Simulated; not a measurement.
Single-point calculation, with input and output: Hg₂I₃Br (part 1 of 2)

Hg₂I₃Br (R-3m, 6 atoms in the cell), computed with DFT, r2SCAN+rVV10, plane waves, PAW, no spin polarisation.

The structure was built on a prototype by a generator; it need not be a known phase. The geometry comes from this level: r2scan-rvv10. Figures and captions count atoms from 1; the log counts them from 0 in places.

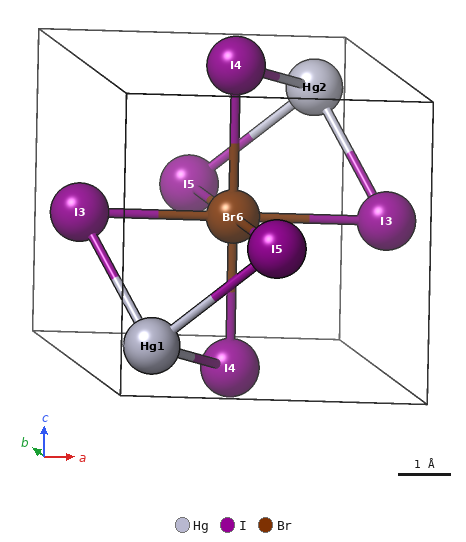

The structure as given in the input (ball-and-stick view of the cell of the calculation, seen slightly off an axis; atoms are numbered from 1 in the order of the input). An atom can appear more than once, as a periodic image. Near neighbours in the periodic cell (some may lie outside the picture): Hg has 1 Hg at 2.73 Å and 3 I at 3.21 Å; I has 2 Br at 3.06 Å and 2 Hg at 3.21 Å; Br has 6 I at 3.06 Å.

**Results in brief**

| quantity | value |
| --- | --- |
| outcome | converged |
| space group (tolerance 0.01 Å) | R-3m (166) |
| electrons treated | 98 |
| free energy | −53017.8294 eV |
| Fermi energy | 6.047 eV |
| band gap | none (metallic) |
| pressure | −0.20 GPa |
| largest force (length of the vector) | 0.051 eV/Å |
| hardware | 2 threads of AMD EPYC (Zen 3), 16 GiB of memory available, shared host |
| wall time | 36 s (CPU time 71 s) |
| peak memory | 1.3 GiB |

**Notes**

Spin–orbit coupling is left out, which matters for Hg.

**Input file**
```yaml
crystal:
  lattice:
    - [4.4751501934, 2.5837291689, 3.2752008973]
    - [-4.4751501934, 2.5837291689, 3.2752008973]
    - [0.0, -5.1674583377, 3.2752008974]
  atoms:
    - { symbol: Hg, position: [0.1389026232, 0.1389026232, 0.1389026232] }
    - { symbol: Hg, position: [0.8610973768, 0.8610973768, 0.8610973768] }
    - { symbol: I, position: [0.0, 0.5, 0.5] }
    - { symbol: I, position: [0.5, 0.5, 0.0] }
    - { symbol: I, position: [0.5, 0.0, 0.5] }
    - { symbol: Br, position: [0.5, 0.5, 0.5] }
kpoints:
  mp_grid: { grid: [6, 6, 6] }
  band_path:
    path:
      - [0.0, 0.0, 0.0]
      - [0.5, 0.0, 0.0]
      - [0.5, -0.5, 0.5]
      - [0.4344790546, -0.5655209454, 0.4344790546]
      - [0.5, -0.5, 0.0]
    npoints: 1
hamiltonian:
  xc: r2scan
  dispersion: rvv10
scf:
  occupations: { method: fermi_dirac, width: 0.03 }
  n_extra_bands: 5
output:
  forces: true
  stress: true
  eigenvalues: true
  write_density: true
  write_potential: true
  elf: true
  volumetric_format: npy
```

Run as:
```bash
dft run input.yaml --threads 2 --pin off --max-ram 2211MiB --backend cpu --events-out ev --progress --plain --runs-dir out
```

**The program's output**
```
scf.n_extra_bands = 5 over 49 filled bands (N_el = 98.0): the run solves 54 bands
Engine: dft, x86_64-unknown-linux-gnu
Pseudopotentials: kind: paw
Pseudopotential: Hg, paw, valence charge 20, recommended cutoff 500 eV (meta_gga), Hg.paw
Pseudopotential: I, paw, valence charge 17, recommended cutoff 500 eV (meta_gga), I.paw
Pseudopotential: Br, paw, valence charge 7, recommended cutoff 500 eV (meta_gga), Br.paw
Functional definition: r2SCAN+rVV10
  parameter k0 = 0.174
  parameter k1 = 0.065
  parameter a1 = 4.9479
  exchange = r2scan_x(k0 = k0, k1 = k1, a1 = a1)
  correlation = r2scan_c + rvv10(11.95, 0.0093)
Crystal: 6 atoms, lattice volume = 227.219 Å³
Basis set: ecut = 500 eV, 5795 PW (Γ), exchange–correlation on 200×200×200 points (64 copies of the dense FFT grid, shifted against one another)
Bands: 54, of which v1, the nominal top of the filled ones, is band 49 counted from 1 (48 counted from 0)
Symmetry: 12 space group operations
Space group: R-3m (ITA 166), of the structure as read, at distance tolerance 6.1e-5 Å
k-points: 32 of 216
Non-local potential: Hg, projectors of the file, l = 0: 3, l = 1: 2, l = 2: 2, l = 3: 1
Non-local potential: I, projectors of the file, l = 0: 2, l = 1: 2, l = 2: 2, l = 3: 2
Non-local potential: Br, projectors of the file, l = 0: 2, l = 1: 2, l = 2: 2
PAW form: soft (Blöchl's): semilocal exchange-correlation on the pseudo side does not see the compensation charge
rVV10 density: all electrons in the spheres
PAW frozen core: Hg, regenerated for the run's functional (the file was generated under x = pbe(κ = 0.804, μ = 0.2195149727645171), c = pbe(β = 0.06672455060314922))
PAW frozen core: I, regenerated for the run's functional (the file was generated under x = pbe(κ = 0.804, μ = 0.2195149727645171), c = pbe(β = 0.06672455060314922))
PAW frozen core: Br, regenerated for the run's functional (the file was generated under x = pbe(κ = 0.804, μ = 0.2195149727645171), c = pbe(β = 0.06672455060314922))
PAW one-centre angular grid: Hg, 590 points (default); XC on 160 Gauss nodes
PAW one-centre angular grid: I, 590 points (default); XC on 160 Gauss nodes
PAW one-centre angular grid: Br, 302 points (default); XC on 160 Gauss nodes
Initial density: superposition of atomic densities (neutral atoms: chi_scale 0, normalization atom), corrected by the library's trained network
Initial wavefunctions: pseudopotential atomic-orbital guess
Functional: x = r2scan, c = r2scan + rvv10(b = 11.95, C = 0.0093); τ floored in thin density (d = 2e-4 eV/Å³)
SCF iter   1: F=—  HF=-53017.812726 eV  |F-HF|=—  |Δ(HF+E_count)|=         —  Δρ=4.87e-3  dr2=9.70e-2  dr2_τ=1.25e-2  ethr=1.77e-3  ⟨swp⟩=7.8  Hψ=7173  notcnv=0
preconditioner: auto → LDOS  [metal: Δε(μ)=0.014 eV  Ē_g=8.605 eV  σ=0.030 eV  W_gap=0.12  n_scr=44 (ndim 8)  ℏωp=17.8 eV  f_vac=0.166  D(μ)=5.83/eV (n_scr^D=32)  β→1.0]
SCF iter   2: F=—  HF=-53017.835215 eV  |F-HF|=—  |Δ(HF+E_count)|=   2.25e-2  Δρ=3.08e-3  dr2=2.38e-2  dr2_τ=6.55e-3  ethr=9.90e-5  ⟨swp⟩=3.1  Hψ=4406  notcnv=0
SCF iter   3: F=—  HF=-53017.829588 eV  |F-HF|=—  |Δ(HF+E_count)|=   5.63e-3  Δρ=5.89e-4  dr2=8.62e-4  dr2_τ=1.01e-4  ethr=2.43e-5  ⟨swp⟩=2.2  Hψ=3400  notcnv=0
SCF iter   4: F=—  HF=-53017.829488 eV  |F-HF|=—  |Δ(HF+E_count)|=   1.01e-4  Δρ=1.59e-4  dr2=1.17e-4  dr2_τ=2.47e-6  ethr=8.79e-7  ⟨swp⟩=2.0  Hψ=3162  notcnv=0
SCF iter   5: F=—  HF=-53017.829492 eV  |F-HF|=—  |Δ(HF+E_count)|=   4.25e-6  Δρ=1.14e-4  dr2=7.07e-5  dr2_τ=3.53e-7  ethr=1.20e-7  ⟨swp⟩=2.0  Hψ=1861  notcnv=0
SCF iter   6: F=—  HF=-53017.829429 eV  |F-HF|=—  |Δ(HF+E_count)|=   6.28e-5  Δρ=8.65e-5  dr2=3.98e-5  dr2_τ=4.43e-7  ethr=7.22e-8  ⟨swp⟩=1.1  Hψ=1730  notcnv=0
SCF iter   7: F=—  HF=-53017.829422 eV  |F-HF|=—  |Δ(HF+E_count)|=   7.47e-6  Δρ=3.11e-5  dr2=5.00e-6  dr2_τ=1.59e-7  ethr=4.06e-8  ⟨swp⟩=2.0  Hψ=2151  notcnv=0
SCF iter   8: F=—  HF=-53017.829420 eV  |F-HF|=—  |Δ(HF+E_count)|=   1.32e-6  Δρ=8.91e-6  dr2=3.51e-7  dr2_τ=1.50e-8  ethr=5.11e-9  ⟨swp⟩=2.0  Hψ=2519  notcnv=0
SCF iter   9: F=-53017.829420 eV  HF=-53017.829420 eV  |F-HF|=2.37e-8  |Δ(HF+E_count)|=   9.08e-8  Δρ=3.33e-6  dr2=4.56e-8  dr2_τ=1.46e-9  ethr=1.02e-10  ⟨swp⟩=11.2  Hψ=13331  notcnv=0
SCF 1 converged in 9 iterations: F = -53017.829420 eV  dr2 = 4.56e-8
  greatest PAW one-centre occupation: 1.001 electrons in one spin orbital (limit 2), on the Hg atom at site 1 (counted from 0), in its partial waves of l = 0
NSCF: frozen V_eff on 5 k-points
SCF converged after 9 iterations
Free energy (F): -53017.829420 eV
Harris-Foulkes:  -53017.829420 eV  (|F-HF|=2.37e-8)
Internal energy: -53017.806128 eV  (E = F + TS)
E sigma→0 (E₀):  -53017.817774 eV
Entropy (-TS):   -0.023293 eV (-3.882 meV/atom)
Fermi energy:    6.047263 eV
--- Per-component energies (eV) ---
  E_band       = -2345.011643
  E_kinetic    = 1903.835580
  E_local      = -13488.673046  (includes V_loc(G=0)·N_el)
  E_nonlocal   = -55.205298
  E_hartree    = 6269.757423
  E_xc         = -1010.559048
  E_vxc        = -1104.778193  (∫ρ·V_xc dr)
  E_paw        = -36727.062860  (= ΣΔE_a)
  E_vpaw       = -2210.448790  (= ΣTr[D̂ρ^β])
  E_aug_tail   = 0.000546  (compensation charges beyond the density's cutoff)
  E_vtau       = 70.746629  (kinetic-family band-sum trace: ∫τ·v_τ [+ j·A + Jᵃ·Aᵃ] dr)
  E_ewald      = -9909.662533
  E_core_change = -0.236890  (= ΣΔE_core)
  E_smearing   = -0.023293  (= −TS)
  E_closure    = 0.000000  (closes the sum)
  Σ components = -53017.829420   (vs F -53017.829420, Δ=0.00e0)
--- Forces (eV/Å), atoms counted from 1 ---
  atom   1  Hg     0.00000000    -0.00000000    -0.05056961
  atom   2  Hg     0.00000000     0.00000000     0.05056961
  atom   3  I      0.00000000     0.00000000     0.00000000
  atom   4  I     -0.00000000    -0.00000000    -0.00000000
  atom   5  I      0.00000000     0.00000000    -0.00000000
  atom   6  Br     0.00000000    -0.00000000     0.00000000
  max |Σ_I F_I| component: 2.78e-17 eV/Å
--- Stress (GPa, compression-positive) ---
       -0.551527       0.000000       0.000000
        0.000000      -0.551527       0.000000
        0.000000       0.000000       0.493247
  P = ⅓ Tr σ = -0.2033 GPa (-2.033 kbar)
--- Band table (eV; the first three rows and the last of 32) ---
  k-point 0: bands = ["-110.6618", "-110.6583", "-58.5962", "-58.5124", "-58.4868", "-58.4868", "-58.4797", "-58.4797", "-40.1427", "-40.1423", "-40.1423", "-40.1233", "-40.1227", "-40.1227", "-40.0361", "-40.0361", "-40.0356", "-39.9200", "-39.9200", "-39.9195", "-39.9091", "-39.9091", "-39.9090", "-10.6815", "-6.7395", "-6.7395", "-6.6592", "-1.5156", "-1.0548", "-1.0548", "-0.4631", "-0.4631", "-0.4157", "-0.4157", "-0.3546", "-0.0663", "-0.0663", "0.2203", "0.2474", "0.2474", "2.1535", "2.9863", "3.4863", "3.4863", "3.8547", "4.2935", "4.2935", "6.5712", "6.7997", "6.7997", "8.0474", "8.7628", "9.9415", "9.9415"]
  k-point 1: bands = ["-110.6618", "-110.6582", "-58.5962", "-58.5124", "-58.4868", "-58.4868", "-58.4797", "-58.4797", "-40.1427", "-40.1423", "-40.1423", "-40.1233", "-40.1228", "-40.1227", "-40.0361", "-40.0361", "-40.0356", "-39.9200", "-39.9200", "-39.9195", "-39.9091", "-39.9091", "-39.9090", "-10.6659", "-6.7994", "-6.7393", "-6.6731", "-1.5481", "-1.0351", "-1.0210", "-0.4975", "-0.4823", "-0.4021", "-0.3810", "-0.2682", "-0.1282", "-0.0564", "0.2465", "0.2759", "0.5024", "1.9697", "2.9942", "3.5187", "3.7206", "3.8464", "4.2016", "4.2568", "6.0471", "6.6643", "6.8018", "7.4544", "9.3426", "9.8677", "9.9623"]
  k-point 2: bands = ["-110.6618", "-110.6582", "-58.5962", "-58.5124", "-58.4868", "-58.4868", "-58.4797", "-58.4797", "-40.1426", "-40.1424", "-40.1423", "-40.1232", "-40.1229", "-40.1227", "-40.0361", "-40.0360", "-40.0357", "-39.9200", "-39.9199", "-39.9196", "-39.9091", "-39.9091", "-39.9091", "-10.6338", "-6.9395", "-6.7388", "-6.6747", "-1.6026", "-0.9985", "-0.9379", "-0.5428", "-0.5044", "-0.3841", "-0.3420", "-0.2475", "-0.2326", "0.0268", "0.2952", "0.3212", "1.1941", "1.8504", "2.7965", "3.5843", "3.8422", "4.0155", "4.1411", "4.4170", "4.7157", "6.4523", "6.7610", "6.8063", "9.5773", "9.6872", "10.2027"]
  k-point 31: bands = ["-110.6618", "-110.6582", "-58.5962", "-58.5124", "-58.4868", "-58.4868", "-58.4797", "-58.4797", "-40.1425", "-40.1424", "-40.1424", "-40.1231", "-40.1231", "-40.1227", "-40.0360", "-40.0359", "-40.0359", "-39.9201", "-39.9197", "-39.9197", "-39.9092", "-39.9090", "-39.9090", "-10.4859", "-7.0326", "-7.0326", "-6.9139", "-1.5380", "-1.0137", "-1.0137", "-0.4345", "-0.4345", "-0.3843", "-0.3843", "-0.0721", "-0.0721", "0.0224", "1.2924", "2.1553", "2.4175", "2.4995", "2.4995", "2.5717", "2.5717", "3.3806", "3.7802", "3.7802", "4.6419", "4.6419", "4.7602", "8.0429", "9.6713", "10.7697", "10.7697"]
```

**File bands.tsv**
```
# k_distance	band_0	band_1	band_2	band_3	band_4	band_5	band_6	band_7	band_8	band_9	band_10	band_11	band_12	band_13	band_14	band_15	band_16	band_17	band_18	band_19	band_20	band_21	band_22	band_23	band_24	band_25	band_26	band_27	band_28	band_29	band_30	band_31	band_32	band_33	band_34	band_35	band_36	band_37	band_38	band_39	band_40	band_41	band_42	band_43	band_44	band_45	band_46	band_47	band_48	band_49	band_50	band_51	band_52	band_53
# fermi_ev = 6.047263
# lock_threshold_ev = 1e-6
# [0, 0, 0] at k_distance = 0.000000
# [0.5, 0, 0] at k_distance = 0.516239
# [0.5, -0.5, 0.5] at k_distance = 1.218247
# [0.4344790546, -0.5655209454, 0.4344790546] at k_distance = 1.343943
# [0.5, -0.5, 0] at k_distance = 1.793302
# levels_relative_to = fermi_ev
# free_energy_ev = -53017.829420
# largest_residual_norms_ev = 1.252e-3 1.237e-3 1.032e-3 1.121e-3 1.040e-3 1.244e-3 1.273e-3 1.206e-3 9.204e-4 8.425e-4 9.222e-4 6.997e-4 1.040e-3 8.158e-4 8.420e-4 8.191e-4 1.041e-3 9.068e-4 8.506e-4 9.442e-4 7.664e-4 1.115e-3 9.211e-4 1.395e-3 1.816e-3 2.612e-3 2.381e-3 2.103e-3 1.724e-3 1.864e-3 1.254e-3 1.566e-3 1.604e-3 1.654e-3 2.108e-3 2.267e-3 1.869e-3 1.964e-3 2.011e-3 1.240e-3 1.072e-3 1.425e-3 8.706e-4 1.291e-3 9.836e-4 7.499e-4 1.324e-3 1.743e-3 1.785e-3 2.824e-3 2.176e-3 1.248e-3 1.714e-3 1.884e-3
```
